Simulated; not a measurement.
# Quasiparticle gap of WSeTe/WSeTe (multilayer of trigonal-prismatic sheets), part 2 of 3

Aim: the quasiparticle gap of WSeTe/WSeTe (multilayer of trigonal-prismatic sheets), starting from PBEsol.

PBEsol, then G0W0 on it, plane waves, PAW. Known limits of the many-body steps: finite bands, screening cutoff and k mesh; no spin-orbit coupling in G0W0; screening cutoff under 40 eV in some runs.

So far: The structure; Relaxing the structure.

### 3. Bands along the symmetry lines

Levels along a band path and on the mesh show where this functional puts the band edges.

This step: DFT, PBEsol, plane waves, PAW; PAW set soft_1.

The cell differs from the one that the last finished run ended in (c 47.500 → 43.100 Å).

The input, input.yaml:

```yaml
crystal:
  lattice:
    - [3.3381685481, 0.0, 0.0]
    - [-1.6690842741, 2.8909387648, 0.0]
    - [0.0, 0.0, 43.1]
  atoms:
    - { symbol: W, position: [0.3333333333, 0.6666666667, 0.4280270667] }
    - { symbol: Se, position: [0.6666666667, 0.3333333333, 0.4658716823] }
    - { symbol: Te, position: [0.6666666667, 0.3333333333, 0.3844473723] }
    - { symbol: W, position: [0.6666666667, 0.3333333333, 0.5777427497] }
    - { symbol: Se, position: [0.3333333333, 0.6666666667, 0.6155526277] }
    - { symbol: Te, position: [0.3333333333, 0.6666666667, 0.5340792622] }
  periodic: [true, true, false]
kpoints:
  mp_grid: { grid: [6, 6, 1] }
  band_path:
    path:
      - [0, 0, 0]
      - [0.5, 0, 0]
      - [0.3333333333333, 0.3333333333333, 0]
      - [0, 0, 0]
    npoints: 10
hamiltonian:
  xc: pbesol
  pseudopotentials: { kind: paw, paw: { folder: soft_1 }, xc_functional: pbe }
scf:
  occupations: { method: fermi_dirac, width: 0.02 }
  n_extra_bands: 6
output:
  eigenvalues: true
  forces: true
  stress: true
  write_density: true
  write_potential: true
  elf: true
  volumetric_format: npy
```

On the command line:

```bash
dft run input.yaml --threads 4 --pin off --max-ram 17510MiB --backend cpu --events-out ev --progress --plain --runs-dir out
```

Numbers of over 12 decimals in the logs are rounded to 6 here.

The log of the run:

```text
[...]
Crystal: 6 atoms, lattice volume = 415.934 Å³
Basis set: ecut = 420 eV, 8245 PW (Γ), exchange–correlation on 48×48×600 points (8 copies of the dense FFT grid, shifted against one another)
Bands: 52, of which v1, the nominal top of the filled ones, is band 46 counted from 1 (45 counted from 0)
Symmetry: 6 space group operations
[...]
k-points: 7 of 36 (time reversal used)
[...]
SCF iter   1: F=—  HF=-45169.463557 eV  |F-HF|=—  |Δ(HF+E_count)|=         —  Δρ=1.81e-2  dr2=5.39e0  ethr=3.10e-3  ⟨swp⟩=13.3  Hψ=2155  notcnv=0
[...]
SCF iter  15: F=-45168.546839 eV  HF=-45168.546839 eV  |F-HF|=2.67e-8  |Δ(HF+E_count)|=   1.60e-8  Δρ=2.35e-6  dr2=5.59e-8  ethr=1.09e-10  ⟨swp⟩=27.6  Hψ=4225  notcnv=0
SCF 1 converged in 15 iterations: F = -45168.546839 eV  dr2 = 5.59e-8
[...]
NSCF: frozen V_eff on 31 k-points
WARN: The output density's exchange-correlation potential varies sharply where the density is thin. Do not read a vacuum level from v_tot or v_xc, or from such a field of the output density. On a cell that repeats whose density bears no net charge and no dipole along the vacuum's axis use v_es (v_loc + v_h of the components); under efield.dipole_correction with no amplitude use v_es + v_field, which holds any externa [...]
SCF converged after 15 iterations
Free energy (F): -45168.546839 eV
[...]
Internal energy: -45168.546839 eV  (E = F + TS)
E sigma→0 (E₀):  -45168.546839 eV
Fermi energy:    -4.241965 eV
[...]
--- Forces (eV/Å), atoms counted from 1 ---
  atom   1  W      0.00000000     0.00000000    -0.08874885
  atom   2  Se    -0.00000000     0.00000000    -0.03354498
  atom   3  Te    -0.00000000     0.00000000    -0.12060320
  atom   4  W      0.00000000     0.00000000     0.10135500
  atom   5  Se     0.00000000     0.00000000     0.08900874
  atom   6  Te     0.00000000    -0.00000000     0.05255414
  max |Σ_I F_I| component: 2.09e-5 eV/Å
--- 2D stress c σ (N/m, compression-positive) ---
        4.359870      -0.000000       0.000000
       -0.000000       4.359870       0.000000
        0.000000       0.000000       0.000000
  P = ½ c Tr σ = 4.3599 N/m
--- Band table (eV; the first three rows and the last of 7) ---
  k-point 0: bands = [... 42 lower, -5.3869, -5.3869, -5.2930, -4.6617, -2.2156 (-2.2156°), -2.2156 (-2.2156°), -1.5846 (-1.5846°), -1.5846 (-1.5846°), ... 2 higher]
  k-point 1: bands = [... 42 lower, -6.0360, -5.7326, -5.3888, -5.1546, -2.9163, -2.5114, -2.3632, -2.2453, ... 2 higher]
  k-point 2: bands = [... 42 lower, -6.2610, -5.8972, -5.8409, -5.3393, -3.4136, -2.8903, -2.7938, -2.3208, ... 2 higher]
  k-point 6: bands = [... 42 lower, -7.3034, -6.7834, -5.2753, -4.7408, -3.5797, -3.0909, -3.0398, -2.1600, ... 2 higher]
  ° read free of the cell's end (the report's vacuum.weakly_bound_levels)
```

The job ended after 18 s (4 threads of Arm Neoverse V1, shared host; peak memory 1.1 GiB; 68 s of CPU time).

Reading the cycles: dr2 is the Hartree energy of the density residual (eV), the measure of convergence; HF is the Harris–Foulkes estimate of the energy, which meets the free energy F at convergence.

Numbers from this step:

| Property | Result |
| --- | --- |
| filled bands | 46 |
| gap | 0.8185 eV |
| valence top at | Γ |
| conduction bottom at | k = (0.200, 0.200, 0.000) |
| least direct gap | 1.161 eV |
| cell height | 43.1 Å |
| thickness between outer atoms | 9.961 Å |
| ionisation potential (top face) | 5.264 eV |
| electron affinity (top face) | 4.446 eV |

Over mesh and path the gap is 0.819 eV, from k = Γ to k = (0.200, 0.200, 0.000). The least direct gap found is 1.161 eV, at k = (0.333, 0.333, 0.000). On the 6×6×1 mesh alone the same run gives 0.875 eV, so that mesh misses an edge of PBEsol: 0.875 − 0.819 = +0.056 eV. The program's warnings for this run: xc potential rough in thin density.

Electronic bands along the path, in eV, zero at the top of the highest nominally filled band:

```csv
point,band 43,band 44,band 45,band 46,band 47,band 48,band 49,band 50
Γ,-0.73,-0.73,-0.63,0.00,2.45,2.45,3.08,3.08
M,-1.59,-1.00,-1.00,-0.40,1.74,1.85,2.39,2.48
K,-2.64,-2.12,-0.61,-0.08,1.08,1.57,1.62,2.50
Γ,-0.73,-0.73,-0.63,0.00,2.45,2.45,3.08,3.08
```

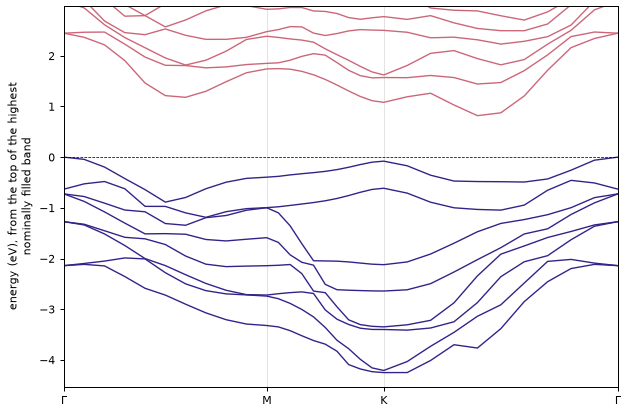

Electronic bands along the path; lines of filled and empty bands in two colours.

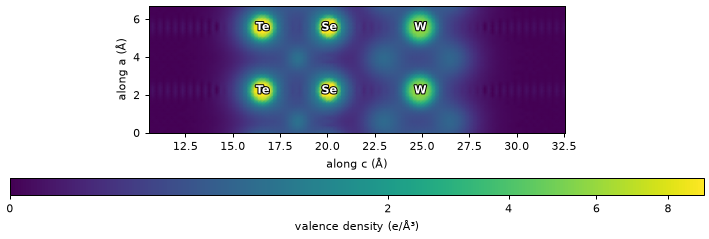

Valence density in the ca plane at fractional y = 0.333, with atoms of Se and Te and W within 0.2 Å of it. It is the smooth field of the valence electrons, not physical close to the nuclei. The colour scale is stretched toward low values. The far vacuum is left out of the map.

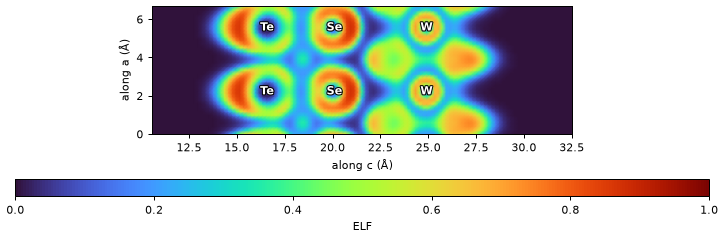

ELF in the ca plane at fractional y = 0.333, with atoms of Se and Te and W within 0.2 Å of it. It is the smooth field of the valence electrons, not physical close to the nuclei. The far vacuum is left out of the map.

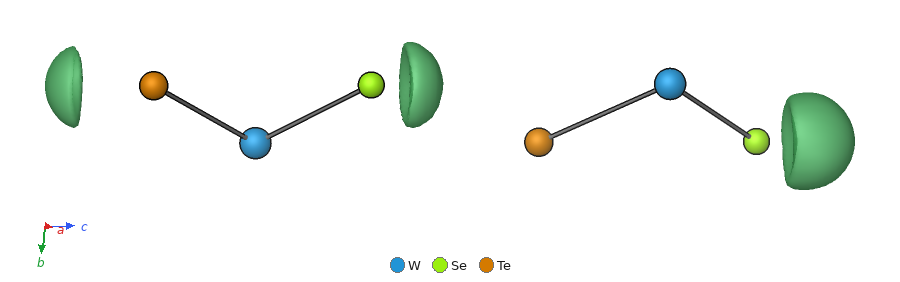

Surface of ELF = 0.82.

### 4. G0W0 on the 6×6×1 mesh

G0W0 replaces the xc potential by a self-energy built once from the orbitals of the start. Levels are corrected in the window of bands that the input names, at points of the mesh.

This step: G0W0 on PBEsol, plane waves, PAW; PAW set soft_1.

input.yaml, the sections that differ from step 3:

```yaml
kpoints:
  mp_grid: { grid: [6, 6, 1] }
scf:
  occupations: { method: fixed }
  convergence: { dr2_threshold: 1.0e-10 }
gw:
  n_empty_bands: 494
  ecut_chi: 65.0
  qp_bands: [v2, c2]
  qp_kpoints: band_edges
  screening: { model: contour_deformation }
# crystal, hamiltonian: as in step 3
# output: removed
```

The log of the run:

```text
[...]
Crystal: 6 atoms, lattice volume = 415.934 Å³
Basis set: ecut = 420 eV, 8245 PW (Γ)
Bands: 56, of which v1, the nominal top of the filled ones, is band 46 counted from 1 (45 counted from 0)
Symmetry: 6 space group operations
[...]
k-points: 7 of 36 (time reversal used)
[...]
SCF iter   1: F=—  HF=-45169.456219 eV  |F-HF|=—  |Δ(HF+E_count)|=         —  Δρ=1.79e-2  dr2=5.36e0  ethr=3.10e-3  ⟨swp⟩=6.7  Hψ=1740  notcnv=0  defer=52
[...]
SCF iter  20: F=-45168.546844 eV  HF=-45168.546844 eV  |F-HF|=3.42e-10  |Δ(HF+E_count)|=  1.82e-10  Δρ=4.33e-8  dr2=1.11e-11  ethr=1.00e-12  ⟨swp⟩=24.0  Hψ=2305  notcnv=0
SCF 1 converged in 20 iterations: F = -45168.546844 eV  dr2 = 1.11e-11
[...]
G₀W₀ screening: q 1/7
[... further progress lines ...]
SCF converged after 20 iterations
Free energy (F): -45168.546844 eV
[...]
Internal energy: -45168.546844 eV  (E = F + TS)
E sigma→0 (E₀):  -45168.546844 eV
Fermi energy:    -4.661669 eV
[...]
--- Band table (eV; the first three rows and the last of 7) ---
  k-point 0: bands = [... 42 lower, -5.3868, -5.3868, -5.2930, -4.6617, -2.2155 (-2.2155°), -2.2155 (-2.2155°), -1.5846 (-1.5846°), -1.5846 (-1.5846°), ... 6 higher]
  k-point 1: bands = [... 42 lower, -6.0359, -5.7326, -5.3887, -5.1546, -2.9163, -2.5113, -2.3632, -2.2452, ... 6 higher]
  k-point 2: bands = [... 42 lower, -6.2610, -5.8972, -5.8409, -5.3393, -3.4135, -2.8903, -2.7937, -2.3208, ... 6 higher]
  k-point 6: bands = [... 42 lower, -7.3033, -6.7834, -5.2752, -4.7408, -3.5797, -3.0908, -3.0398, -2.1600, ... 6 higher]
  ° read free of the cell's end (the report's vacuum.weakly_bound_levels)
--- G₀W₀: contour deformation, 7 samples at zero and on the imaginary axis and 1 off it, 36 q-points, 494 empty bands' worth ---
  eigenvalues of the whole cell's RPA ε∞ on this k-mesh (on a slab, of 1 + 4πα/V) = 1.2706, 6.1402, 6.1402; static W/v taken at q = 0 is 0.315782
  gw.qp_kpoints: band_edges: 7 of 7 stored k-points solved, in 1 pass; an edge of the gap read off the rows below is read off those points alone
    ik  band        ε_KS         Σx   Σc(E_QP)       V_xc       Z   E_QP_lin       E_QP  E_QP is
     0    45     -5.2930   -17.4880     1.2036   -16.2182  0.7385    -5.3592    -5.3591  root
     0    46     -4.6617   -18.6453     0.6204   -18.1366  0.7453    -4.5501    -4.5498  root
     0    47     -2.2155   -13.8851    -3.7061   -18.1595  0.7378    -1.6367    -1.6473  root
     0    48     -2.2155   -13.8851    -3.7061   -18.1595  0.7378    -1.6367    -1.6473  root
     1    45     -5.3887   -17.9365     1.2188   -16.6904  0.7492    -5.4161    -5.4160  root
     1    46     -5.1546   -18.4692     1.0882   -17.4123  0.7334    -5.1233    -5.1233  root
     1    47     -2.9163   -12.8240    -3.5600   -16.9026  0.7451    -2.3893    -2.3977  root
     1    48     -2.5113   -13.3902    -3.7618   -17.7384  0.7464    -1.9150    -1.9250  root
     2    45     -5.8409   -18.1067     1.4361   -16.6620  0.7217    -5.8496    -5.8496  root
     2    46     -5.3393   -18.3610     1.3225   -17.0323  0.7459    -5.3456    -5.3456  root
     2    47     -3.4135   -13.3256    -3.6583   -17.5087  0.7418    -2.8812    -2.8887  root
     2    48     -2.8903   -14.9789    -3.8416   -19.4124  0.7278    -2.2877    -2.2983  root
     3    45     -5.6580   -17.4509     1.4434   -15.9142  0.7340    -5.7516    -5.7514  root
     3    46     -5.0569   -17.4682     1.3191   -16.0833  0.7570    -5.1228    -5.1227  root
     3    47     -2.9210   -12.5514    -3.9535   -17.0162  0.7370    -2.4016    -2.4098  root
     3    48     -2.8113   -16.3784    -4.2779   -21.3229  0.7154    -2.1286    -2.1447  root
     4    45     -5.7071   -18.8027     1.1898   -17.6583  0.7365    -5.6617    -5.6617  root
     4    46     -5.1463   -18.7969     1.1696   -17.6694  0.7352    -5.1043    -5.1042  root
     4    47     -3.7871   -13.2102    -3.2430   -16.9394  0.7498    -3.2956    -3.3009  root
     4    48     -3.1894   -13.4709    -3.4923   -17.5156  0.7481    -2.6295    -2.6372  root
     5    45     -5.6020   -17.8027     0.9242   -16.9034  0.7386    -5.5770    -5.5770  root
     5    46     -5.0528   -17.7732     0.8727   -16.9359  0.7390    -5.0174    -5.0174  root
     5    47     -3.3502   -13.9635    -3.6041   -18.0959  0.7390    -2.8143    -2.8221  root
     5    48     -2.8327   -13.7072    -3.6912   -17.9402  0.7417    -2.2832    -2.2910  root
     6    45     -5.2752   -17.6813     0.5412   -17.1986  0.7380    -5.2167    -5.2167  root
     6    46     -4.7408   -17.5691     0.4189   -17.2413  0.7399    -4.6498    -4.6496  root
     6    47     -3.5797   -15.2602    -3.7125   -19.5884  0.7323    -2.9539    -2.9639  root
     6    48     -3.0908   -12.8322    -3.5634   -16.8906  0.7503    -2.5900    -2.5959  root
```

It took 13 min on 4 threads; peak memory 5.9 GiB; 49 min of CPU time.

Numbers from this step:

- bands summed: 540
- plane waves in the screening matrix: 489
- q-points in the mesh: 36
- G0W0 gap over the corrected points: 1.249 eV
- k of the valence top: 0, 0, 0
- k of the conduction bottom: 0.1667, 0.1667, 0
- starting gap on the mesh: 0.8746 eV
- Z at the valence top: 0.7453
- Z at the conduction bottom: 0.7498
- least direct G0W0 gap over the corrected points: 1.686 eV

Over all 7 irreducible mesh points the G0W0 gap is 1.249 eV, from k = Γ to k = (0.167, 0.167, 0.000). The PBEsol gap of this run on the mesh is 0.875 eV. The two states that bound the G0W0 gap lie that far apart at the start, so the correction of the gap is 1.249 − 0.875 = +0.374 eV. The program's warnings for this run: metallic iterate.

Labels follow the order of the start: v1 is the top filled band, c1 the lowest empty one; levels that stay degenerate share a row, the window can cut a multiplet, doubted levels are not marked in this list, bands outside the window were not corrected, and the list may be a part of the corrected levels. The levels before and after the correction (eV, zero at the valence-band top of each column):

```csv
,conduction bottom,valence top
Kohn-Sham,0.87,0.00
G0W0,1.25,0.00
```

```csv
,level,occupation,energy (eV)
Kohn-Sham,Γ v2,2,-0.631
Kohn-Sham,Γ v1,2,0.000
Kohn-Sham,Γ c1-c2,0,2.446
Kohn-Sham,(0.167 0.167 0) v2,2,-1.045
Kohn-Sham,(0.167 0.167 0) v1,2,-0.485
Kohn-Sham,(0.167 0.167 0) c1,0,0.875
Kohn-Sham,(0.167 0.167 0) c2,0,1.472
G0W0,Γ v2,2,-0.809
G0W0,Γ v1,2,0.000
G0W0,Γ c1-c2,0,2.903
G0W0,(0.167 0.167 0) v2,2,-1.112
G0W0,(0.167 0.167 0) v1,2,-0.554
G0W0,(0.167 0.167 0) c1,0,1.249
G0W0,(0.167 0.167 0) c2,0,1.913
```

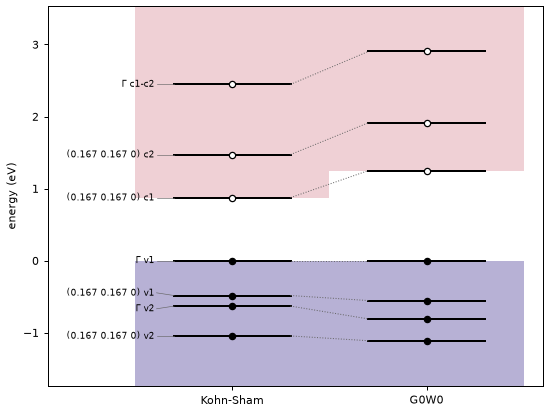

Levels before and after the correction. Shaded: valence and conduction bands. Filled marks are occupied levels, open marks empty ones.

The parts of the quasiparticle energy for the two states that bound the G0W0 gap, in eV on the run's own scale (QP = start + Σx + Σc − Vxc, with Σc at the quasiparticle energy):

```csv
edge,k,band,start,Σx,Σc,Vxc,Z,QP
valence top,Γ,46,−4.662,−18.645,0.620,−18.137,0.745,−4.550
conduction bottom,"(0.167, 0.167, 0.000)",47,−3.787,−13.210,−3.243,−16.939,0.750,−3.301
```

(Part 2 of 3 ends here.)

[Paths, hosts, dates, memory and timing lines, banners, echoed tables and standing remarks are left out of the program output.]

[Logs are printed without paths, hosts, clocks, repeated set-up lines and the standing remarks that a program may print on its own settings, such as how far it seeks lower states.]

[Runs of the session that timed out or met a known fault of the program may be left out.]

[Cells called generated may have been cut or substituted from an entry of the Crystallography Open Database or the Materials Project.]

[Hosts, paths, dates, database ids (printed as entryN), source tags and the programs' standing remarks are cut or masked in the printed files.]
